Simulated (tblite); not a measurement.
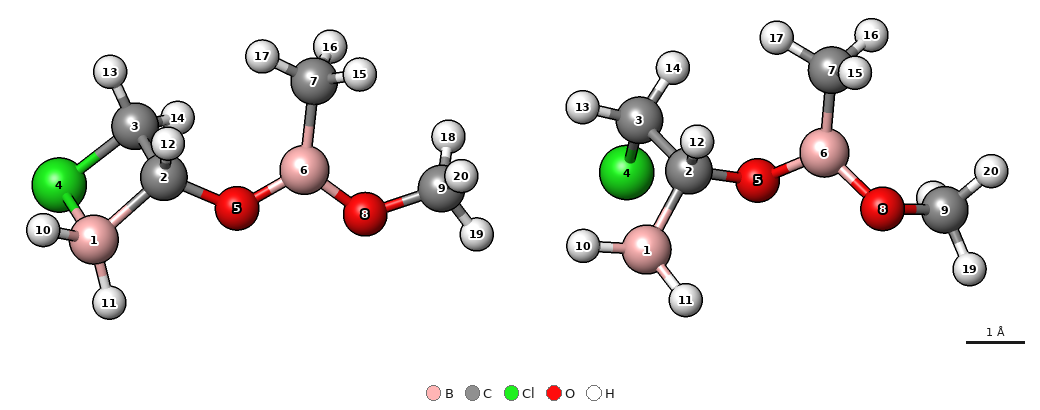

Two geometries of C4H11B2ClO2, drawn at one scale. One is the start of a relaxation, the other its converged end. The picture is a ball-and-stick view, seen face on.

Theory: GFN2-xTB geometry optimisation, gas phase (tblite). 

Which of the two is the end point?

The left one is the relaxed one. After 193 geometry steps the energy has fallen by 39.0 kcal/mol. The largest move after the best rigid fit is that of H18, 1.35 Å. Largest moves by element: H 1.35 Å, Cl 1.25 Å, O 0.80 Å, B 0.61 Å, C 0.49 Å. Near-neighbour distances that change, for instance: B1–Cl4 3.065 → 2.049 Å, O5–B6 1.462 → 1.352 Å, B6–O8 1.448 → 1.359 Å, B1–C2 1.584 → 1.637 Å. New bonds form: B1–Cl4 (3.06 → 2.05 Å). Bond angles that change, for instance: B1–C2–C3 109.9° → 96.2°, C2–O5–B6 113.1° → 125.5°, B6–O8–C9 114.5° → 123.8°. Among other motions, torsion angles change about B6–O8 by about 85°, O5–B6 by about 60°, C2–O5 by about 50°.

The GFN2-xTB geometry optimisation behind this (20 atoms in its input) took 2.7 s on one thread of Arm Neoverse N1, with a peak memory of 0.18 GiB. The host was shared with other jobs.
